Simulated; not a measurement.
# Work function of 1T-TiSe₂ bilayer

1T-TiSe₂ bilayer between vacuum on both sides (LDA, 18 × 18 k-points in the plane). The curve is the electrostatic potential energy of an electron, averaged over planes parallel to the surface; zero is the Fermi level.

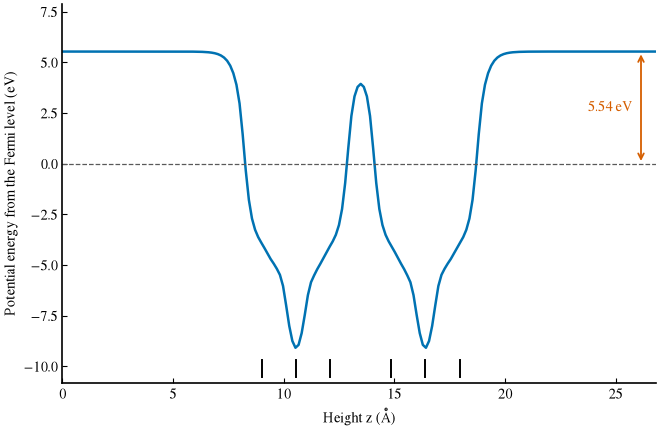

Away from the layers the potential is flat, and its height above the Fermi level is the work function: 5.54 eV on both faces. The ticks at the foot mark the six atomic layers, 8.9 Å from the first to the last. Near the atoms the curve depends on how their cores are smoothed; only its flat parts count here.

Values given without a source come from calculations.

Cost of the run (SCF, bands and DOS, LDA, TiSe2, 6 atoms, k-mesh 18×18×1, cutoff 420 eV): 40 s of wall time on 4 threads of Arm Neoverse V1, shared host.
